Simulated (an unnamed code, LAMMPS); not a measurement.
# A frame of amorphous polyethylene with carbon dioxide (capped chains of 6 units) from 360 K (106 atoms): where an added charge goes, part 2 of 4

Does an extra electron or hole in a frame of amorphous polyethylene with carbon dioxide (capped chains of 6 units) from 360 K (106 atoms) stay spread out, or do the atoms trap it?

unnamed code; Kohn-Sham DFT, r2SCAN+D3(BJ), PAW (set soft_2), plane waves.

The cell: 34 C, 60 H and 12 O. The network of contacts between molecules at the start is that of the classical potential that made the cell. Only the Γ point is sampled, in a cell whose shortest periodic width is 11 Å.

So far. Step 2 (Single point at the start): The r.m.s. force at the start is 2.4 eV/Å. Step 3 (Relaxation): The relaxation was stopped at its limit after 55 steps, 27.0 eV below its start, with a largest force component of 0.27 eV/Å.

## Step 4: Single point at the relaxed geometry

The electronic structure is read at the final geometry, in a run of its own.

input.yaml reads:

```yaml
crystal:
  lattice:
    - [10.67136, 0.0, 0.0]
    - [0.0, 10.67136, 0.0]
    - [0.0, 0.0, 10.67136]
  atoms:
    - { symbol: C, position: [0.8896, 0.11241, 0.46112] }
    - { symbol: C, position: [0.83565, 0.16769, 0.34108] }
    - { symbol: C, position: [0.76611, 0.29031, 0.3636] }
    - { symbol: C, position: [0.7096, 0.34781, 0.24576] }
    - { symbol: C, position: [0.6522, 0.47668, 0.26871] }
    - { symbol: C, position: [0.58034, 0.52784, 0.15643] }
    [... 94 atom lines left out ...]
    - { symbol: O, position: [0.66926, 0.26042, 0.6984] }
    - { symbol: C, position: [0.71362, 0.35748, 0.67626] }
    - { symbol: O, position: [0.75791, 0.45426, 0.6543] }
    - { symbol: O, position: [0.89787, 0.7444, 0.02339] }
    - { symbol: C, position: [0.99342, 0.70162, 0.05332] }
    - { symbol: O, position: [0.08904, 0.65849, 0.08321] }
kpoints:
  mp_grid: { grid: [1, 1, 1] }
hamiltonian:
  xc: r2scan
  dispersion: d3bj
scf:
  occupations: { method: gaussian, width: 0.05 }
output:
  forces: true
  stress: true
  populations: true
  dos:
    method: { smearing: { sigma: 0.08 } }
    de: 0.1
    projected: { site_lists: { C: [C], H: [H], O: [O] } }
  eigenvalues: true
  write_density: true
  write_potential: true
  volumetric_format: npy
  elf: true
```

Started as:

```console
$ dft run input.yaml --threads 4 --pin off --max-ram 8192MiB --backend cpu --events-out ev --progress --plain --runs-dir out
```

Numbers of over 12 decimals in the logs are rounded to 6 here.

The log of the run:

```text
[...]
Crystal: 106 atoms, lattice volume = 1215.232 Å³
Basis set: ecut = 500 eV, 31031 PW (Γ), exchange–correlation on 320×320×320 points (64 copies of the dense FFT grid, shifted against one another)
Bands: 240, of which v1, the nominal top of the filled ones, is band 134 counted from 1 (133 counted from 0)
Symmetry: 1 space group operations
[...]
k-points: 1
[...]
SCF iter   1: F=—  HF=-16348.909095 eV  |F-HF|=—  |Δ(HF+E_count)|=         —  Δρ=9.09e-3  dr2=1.40e0  dr2_τ=9.13e0  ethr=1.77e-3  ⟨swp⟩=5.0  Hψ=1020  notcnv=0  defer=70
[...]
SCF iter  11: F=-16347.140572 eV  HF=-16347.140572 eV  |F-HF|=5.14e-8  |Δ(HF+E_count)|=   2.37e-7  Δρ=1.31e-6  dr2=2.38e-8  dr2_τ=2.63e-9  ethr=3.73e-11  ⟨swp⟩=20.0  Hψ=2264  notcnv=0
SCF 1 converged in 11 iterations: F = -16347.140572 eV  dr2 = 2.38e-8
[...]
WARN: The input density's exchange-correlation potential varies sharply where the density is thin. Do not read a vacuum level from v_tot or v_xc, or from such a field of the output density. On a cell that repeats whose density bears no net charge and no dipole along the vacuum's axis use v_es (v_loc + v_h of the components); [...]
SCF converged after 11 iterations
Free energy (F): -16347.140572 eV
[...]
Internal energy: -16347.140572 eV  (E = F + TS)
E sigma→0 (E₀):  -16347.140572 eV
Fermi energy:    0.238566 eV
[...]
--- Forces (eV/Å), atoms counted from 1 ---
  atom   1  C     -0.00210617    -0.00254944     0.00695683
  atom   2  C      0.00305971     0.00025658     0.00211504
  atom   3  C      0.00131739     0.00008459     0.00169983
  atom   4  C      0.00086417     0.00136189     0.00256371
  atom   5  C     -0.00879361    -0.00053927    -0.00199418
  atom   6  C      0.00387249     0.00285459     0.00183318
  atom   7  C     -0.00470436    -0.00068958    -0.00064299
  atom   8  C      0.00739018     0.00004706     0.00247729
  atom   9  C     -0.00421305     0.01123786    -0.00271744
  atom  10  C     -0.00666329    -0.00478349     0.00113852
  atom  11  C      0.00080866     0.01537548    -0.01340074
  atom  12  C      0.02021894    -0.00349291     0.00982306
  atom  13  C     -0.02028419     0.00514699    -0.00834817
  atom  14  C      0.01255306    -0.01329345     0.00861355
[...]
atom 105  C      0.00078363     0.01886974    -0.00227944
  atom 106  O     -0.17456245     0.06878969    -0.05201465
  max |Σ_I F_I| component: 1.71e-4 eV/Å
--- Stress (GPa, compression-positive) ---
       -0.466017       0.062037       0.000841
        0.062037      -0.469503      -0.011942
        0.000841      -0.011942      -0.328853
  P = ⅓ Tr σ = -0.4215 GPa (-4.215 kbar)
--- Band table (eV) ---
[...]
--- Löwdin populations: 106 sites ---
  site symbol       q [e]
     0      C      4.4554
     1      C      4.2455
     2      C      4.2558
[...]
105      O      6.2923
  spilling = 0.013249 (of n_electrons = 268.000000)
```

Wall time 25 s (4 threads of AMD EPYC 7R13 (Zen 3), shared host); peak memory 2.9 GiB; 95 s of CPU time.

The program notes that the exchange-correlation potential is rough where the density is thin.

Read from the output:

```yaml
free_energy: -16347.1406 eV
free_energy_per_atom: -154.2183 eV/atom
scf_cycles: 11
pressure: -0.4215 GPa
r_m_s_force_component: 0.03492 eV/Å
longest_force: 0.3075 eV/Å
fermi_energy: 0.2386 eV
spacing_of_highest_filled_and_lowest_empty_level: 6.112 eV
spilling_of_the_projection: 0.01325
```

Neighbours are counted within 1.34 Å (H-C), 1.85 Å (C-C), 1.57 Å (C-O), the cutoffs taken from the relaxation.

Length of the force by element and coordination:

```csv
element,coordination,atoms,mean length of the force (eV/Å),spread,least,most
C,all,34,0.0092,0.0059,0.0022,0.0227
C,2,6,0.0135,0.0031,0.0086,0.019
C,4,28,0.0083,0.0059,0.0022,0.0227
H,all,60,0.0062,0.0067,4.0e-4,0.0287
O,all,12,0.140,0.110,0.0153,0.307
```

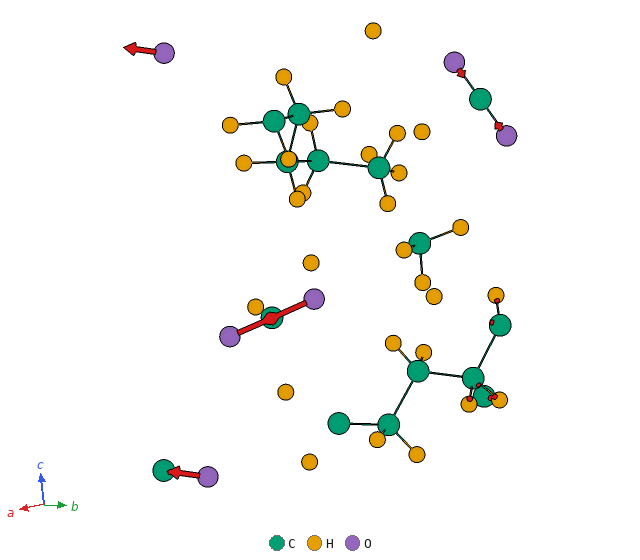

Forces as arrows; the longest in the cell is 0.308 eV/Å. Drawn is a slice 4 Å thick, seen at a slant to the ac plane. Bonds to atoms that aren't drawn are left out.

Löwdin charges by element and coordination (they lack the spilled electrons, 0.033 e an atom on average):

```csv
element,coordination,atoms,mean charge (e),spread,least,most
C,all,34,-0.0925,0.418,-0.455,0.814
C,2,6,0.800,0.0071,0.791,0.814
C,4,28,-0.284,0.0688,-0.455,-0.245
H,all,60,0.168,0.0088,0.153,0.188
O,all,12,-0.284,0.0075,-0.296,-0.274
```

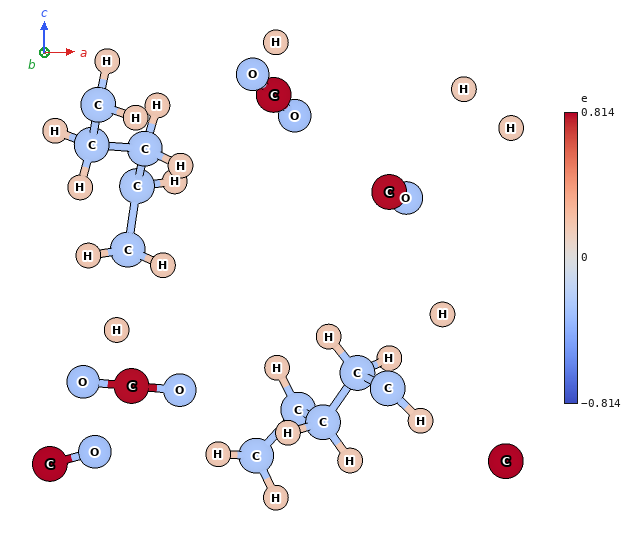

Atoms coloured by Löwdin charge. Drawn is a slice 4 Å thick, seen along the normal of the ac plane. Bonds to atoms that aren't drawn are left out.

Density of states as counts of states in windows of 1 eV (from the Fermi level), total and the larger projections:

```csv
from (eV),to (eV),total,C p,H s,O p,C s
-18,-17,5.1,0.3,1.2,0.0,3.5
-17,-16,8.8,0.9,2.0,0.0,5.7
-16,-15,6.2,1.0,1.4,0.0,3.7
-15,-14,4.0,0.8,0.9,0.0,2.2
-14,-13,4.0,0.9,1.0,0.0,2.1
-13,-12,4.5,1.1,1.2,0.0,2.1
-12,-11,9.0,2.5,2.8,0.0,3.6
-11,-10,26.5,5.1,4.9,7.2,5.2
-10,-9,28.6,7.7,0.2,17.8,0.1
-9,-8,11.6,5.5,1.1,4.5,0.0
-8,-7,16.0,11.4,3.9,0.2,0.1
-7,-6,21.4,16.0,4.7,0.2,0.2
-6,-5,38.8,10.8,4.4,23.1,0.2
-5,-4,26.3,17.0,8.5,0.4,0.2
-4,-3,32.8,20.3,11.9,0.2,0.2
-3,-2,0.5,0.4,0.1,0.0,0.0
-2,2,0.0,0.0,0.0,0.0,0.0
2,3,0.2,0.0,0.0,0.0,0.1
3,4,16.3,4.9,1.9,3.5,2.2
4,5,27.6,10.0,3.3,6.6,2.1
```

The curve was stored every 0.100 eV, coarse against its broadening of 0.08 eV, so these counts are rough.

Between -26 and -18 eV lie 12 more states.

The stored curve holds about 256 of the 268 electrons; the rest, give or take the few that broadening carries across the Fermi level, lie in deeper levels below its range.

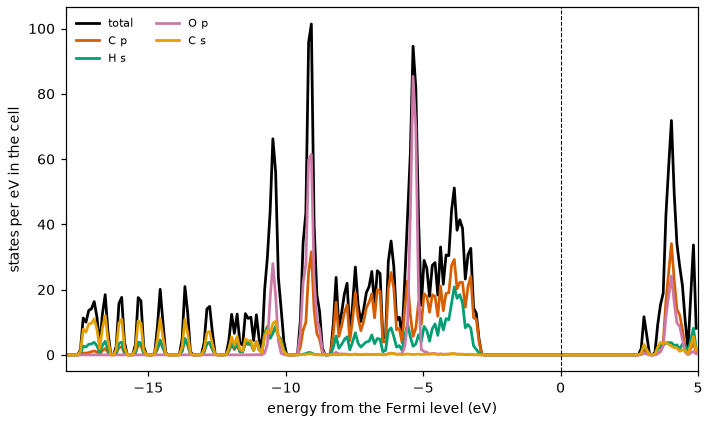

Total and projected density of states, with the broadening of the input.

The levels nearest the highest filled one (over half full), pooled over k-points and spins:

```csv
level less the highest filled one (eV),occupation
-0.436,2
-0.318,2
-0.288,2
-0.207,2
-0.178,2
0,2
6.11,0
6.64,0
6.77,0
6.90,0
6.91,0
6.93,0
```

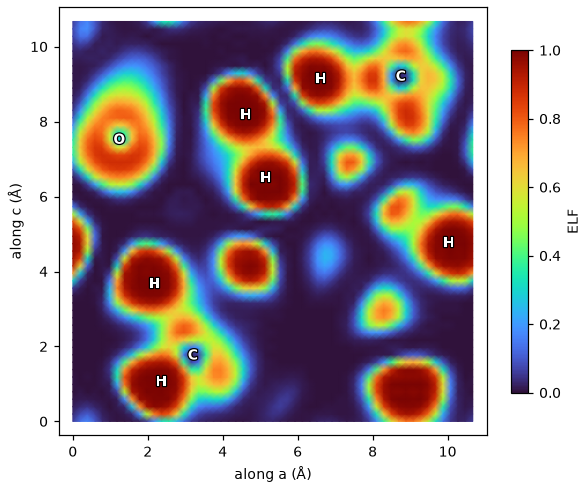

ELF in the ac plane at fractional y = 0.018, with atoms of C and H and O within 0.2 Å of it. It is the smooth field of the valence electrons, not physical close to the nuclei.

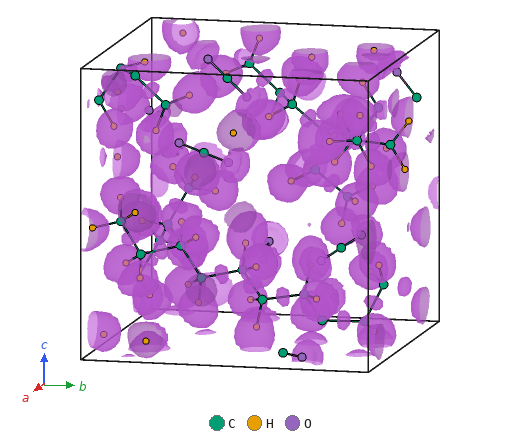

Surface of ELF = 0.85. Bonds to atoms that aren't drawn are left out.

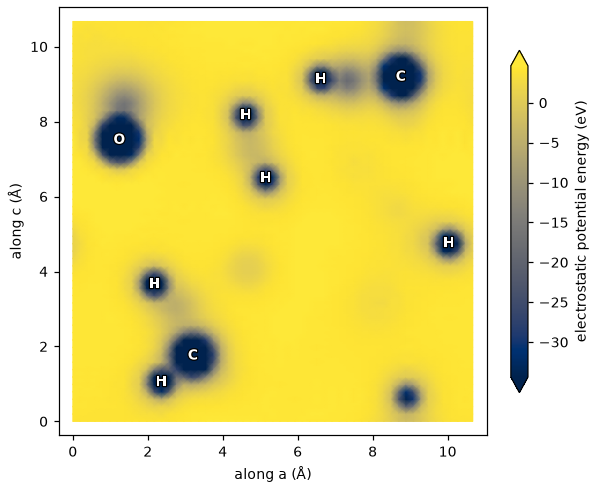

Electrostatic potential energy in the ac plane at fractional y = 0.018, with atoms of C and H and O within 0.2 Å of it. With pseudopotentials it is smooth inside the atoms' cores, unlike the true potential.

Filled and empty levels are parted by 6.11 eV (at Γ alone); a semilocal functional tends to put such gaps too low. In a disordered cell it changes from sample to sample, and tail or defect levels can set it. Mean Löwdin charges: C -0.09, H +0.17, O -0.28 e (they miss 1.3 % of the electrons, so they add up to more than the cell's charge). The largest share in the top eV of filled states is C p (63 % of the projected weight), and in the lowest eV of empty states C p (43 % of the projected weight).

## Step 5: An extra electron, atoms held

The electron count changes by one with the atoms held: a vertical process, on a uniform background, with spin and a narrow Fermi–Dirac smearing. Its energy against the neutral cell hangs on the program's zero of potential.

input.yaml reads:

```yaml
crystal:
  lattice:
    - [10.67136, 0.0, 0.0]
    - [0.0, 10.67136, 0.0]
    - [0.0, 0.0, 10.67136]
  atoms:
    [... the 106 atom lines of step 4 ...]
total_charge: -1
kpoints:
  mp_grid: { grid: [1, 1, 1] }
hamiltonian:
  xc: r2scan
  dispersion: d3bj
scf:
  occupations: { method: fermi_dirac, width: 0.01 }
  lower_state_search: "off"
output:
  forces: true
  stress: true
  populations: true
  dos:
    method: { smearing: { sigma: 0.1 } }
    de: 0.1
    projected: { site_lists: { C: [C], H: [H], O: [O] } }
  eigenvalues: true
  write_density: true
  write_potential: true
  volumetric_format: npy
magnetization:
  spin_polarized: true
  initial_magnetization: 1
```

The log of the run:

```text
[...]
Crystal: 106 atoms, lattice volume = 1215.232 Å³
Basis set: ecut = 500 eV, 31031 PW (Γ), exchange–correlation on 320×320×320 points (64 copies of the dense FFT grid, shifted against one another)
Bands: 241, of which v1, the nominal top of the filled ones, is band 135 counted from 1 (134 counted from 0)
Symmetry: 1 space group operations
[...]
k-points: 1
[... 9 lines on functional and potentials left out ...]
Starting moments: Σ|m| = 1 μB on 106 of 106 sites
[...]
SCF iter   1: F=-16285.324910 eV  HF=-16402.939696 eV  |F-HF|=1.18e2  |Δ(HF+E_count)|=         —  Δρ=5.20e-2 (↑5.14e-2 ↓5.20e-2)  dr2=1.74e2  dr2_τ=4.67e0  dr2_m=5.07e-3  M=0.518 μB ∫|m|=0.537 μB  β_m=0.30  ethr=3.10e-3  ⟨swp⟩=5.0  Hψ=2049  notcnv=0  defer=156
[...]
spin=Collinear: Resta preconditioning applied to the charge; magnetization (m = ρ↑ − ρ↓) channel mixes plain (no charge-response kernel on spin).
SCF iter   2: F=-16324.889871 eV  HF=-16363.385320 eV  |F-HF|=3.85e1  |Δ(HF+E_count)|=    3.96e1  Δρ=3.32e-2 (↑3.28e-2 ↓3.32e-2)  dr2=6.46e1  dr2_τ=4.25e-1  dr2_m=3.07e-3  M=0.853 μB ∫|m|=0.874 μB  β_m=0.30  ethr=3.10e-3  ⟨swp⟩=3.0  Hψ=830  notcnv=0  defer=202  κ⁻¹=1.0e0(r=1)
[...]
SCF iter   7: F=-16343.947788 eV  HF=-16343.941577 eV  |F-HF|=6.21e-3  |Δ(HF+E_count)|=   1.84e-2  Δρ=3.59e-4 (↑3.59e-4 ↓3.11e-4)  dr2=2.11e-3  dr2_τ=5.53e-5  dr2_m=5.49e-4  M=0.999 μB ∫|m|=1.046 μB  β_m=1.20  ethr=1.02e-5  ⟨swp⟩=6.5  Hψ=532  notcnv=0  defer=201
[...]
spin-set hold released at iteration 7 (site moments contracting): the magnetisation degrees of freedom join the quasi-Newton model from the next iteration; the mixer history was flushed
SCF iter   8: F=-16343.948722 eV  HF=-16343.947140 eV  |F-HF|=1.58e-3  |Δ(HF+E_count)|=   5.56e-3  Δρ=2.03e-4 (↑2.03e-4 ↓1.89e-4)  dr2=1.51e-3  dr2_τ=2.01e-5  dr2_m=5.07e-5  M=1.000 μB ∫|m|=1.080 μB  β_m=1.20  ethr=7.84e-7  ⟨swp⟩=3.5  Hψ=788  notcnv=0  defer=201  κ⁻¹=1.0e0(r=1)
[...]
SCF iter  18: F=-16343.949220 eV  HF=-16343.949220 eV  |F-HF|=1.70e-9  |Δ(HF+E_count)|=   5.14e-8  Δρ=3.82e-7 (↑3.82e-7 ↓3.53e-7)  dr2=1.14e-8  dr2_τ=6.97e-11  dr2_m=1.35e-10  M=1.000 μB ∫|m|=1.088 μB  ethr=1.60e-11  ⟨swp⟩=7.0  Hψ=2645  notcnv=0
SCF 1 converged in 18 iterations: F = -16343.949220 eV  dr2 = 1.14e-8
[...]
this state was not tested for a lower state beside it, because the mixer in use, unlike msr1, does not test its closes by its own steps (another_mixer; see scf.mixing.algorithm and scf.lower_state_search)
SCF converged after 18 iterations
Magnetization: 0.9998 μB (134.9999 up, 134.0001 down)
Absolute magnetization: 1.0886 μB (∫|ρ↑−ρ↓|, with the PAW one-centre terms)
[...]
Per-site moments (μB) at R_I (Å): [(0.00170257, 0.450248), (0.00115106, 0.451213), (0.00179967, 0.452048), (0.00130775, 0.452223), (0.002134, 0.452145), [...]
Free energy (F): -16343.949220 eV
[...]
Internal energy: -16343.949199 eV  (E = F + TS)
E sigma→0 (E₀):  -16343.949209 eV
Entropy (-TS):   -0.000021 eV (-0.000 meV/atom)
Fermi energy:    3.198895 eV
[...]
--- Forces (eV/Å), atoms counted from 1 ---
  atom   1  C     -0.01737311     0.01633667    -0.01560661
  atom   2  C      0.00327498     0.01602901    -0.01778118
  atom   3  C     -0.00373527     0.04217544     0.02283085
  atom   4  C      0.01159132    -0.03387860    -0.04526195
  atom   5  C      0.00457418     0.01820846     0.03850718
  atom   6  C     -0.01684576    -0.02615213    -0.02732877
  atom   7  C      0.01208623     0.02276079     0.02033543
  atom   8  C     -0.01712288    -0.01581535    -0.00370691
  atom   9  C      0.01148034     0.00567101    -0.01195651
  atom  10  C     -0.02035435    -0.02502625     0.02306465
  atom  11  C      0.00769501     0.01877987     0.01284227
  atom  12  C      0.02168360    -0.03690396    -0.01765323
  atom  13  C     -0.01693476     0.00175822     0.01049737
  atom  14  C     -0.00701964    -0.03444149    -0.02551146
[...]
atom 105  C     -0.02329159     0.09916722    -0.04592544
  atom 106  O      0.21802729    -0.12666157     0.07417884
  max |Σ_I F_I| component: 2.38e-5 eV/Å
--- Stress (GPa, compression-positive) ---
       -0.345757       0.018658       0.019492
        0.018658      -0.442556      -0.026291
        0.019492      -0.026291      -0.337566
  P = ⅓ Tr σ = -0.3753 GPa (-3.753 kbar)
--- Band table (eV) ---
[...]
--- Löwdin populations: 106 sites ---
  site symbol       q [e]    m [muB]
     0      C      4.4652     0.0104
     1      C      4.2526     0.0067
     2      C      4.2626     0.0075
[...]
105      O      6.3053     0.0041
  spilling = 0.014330 (of n_electrons = 269.000000)
```

It took 95 s on 4 threads; peak memory 3.9 GiB; 6.2 min of CPU time.

The program notes that the stability of the SCF solution was not settled.

An extra electron, atoms held: the energy stands 3.19 eV above that of the reference, with a moment of 1.00 μB.

The levels nearest the highest filled one (over half full), pooled over k-points and spins:

```csv
level less the highest filled one (eV),occupation
-6.17,1
-6.03,1
-6.02,1
0,1
0.183,0
0.496,0
0.637,0
0.643,0
```

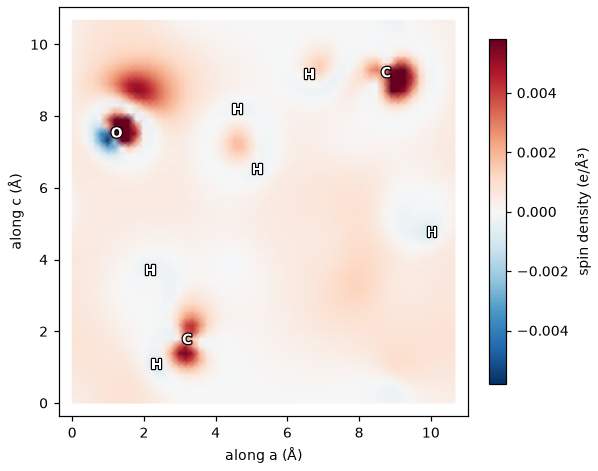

Spin density in the ac plane at fractional y = 0.018, with atoms of C and H and O within 0.2 Å of it.

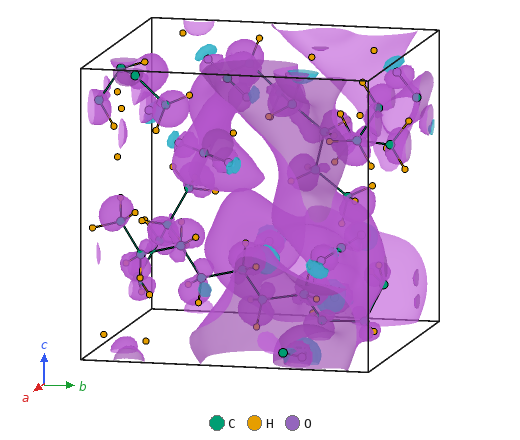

Surfaces of spin density = ±0.0015 e/Å³, which hold about 50 % of the integral of its size. The two colours are the two signs. Bonds to atoms that aren't drawn are left out.

[end of part 2 of 4]

[Logs are printed without paths, hosts, clocks, repeated set-up lines and the standing remarks that a program may print on its own settings, such as how far it seeks lower states.]

[Hosts, paths, dates, database ids (printed as entryN), source tags and the programs' standing remarks are cut or masked in the printed files.]
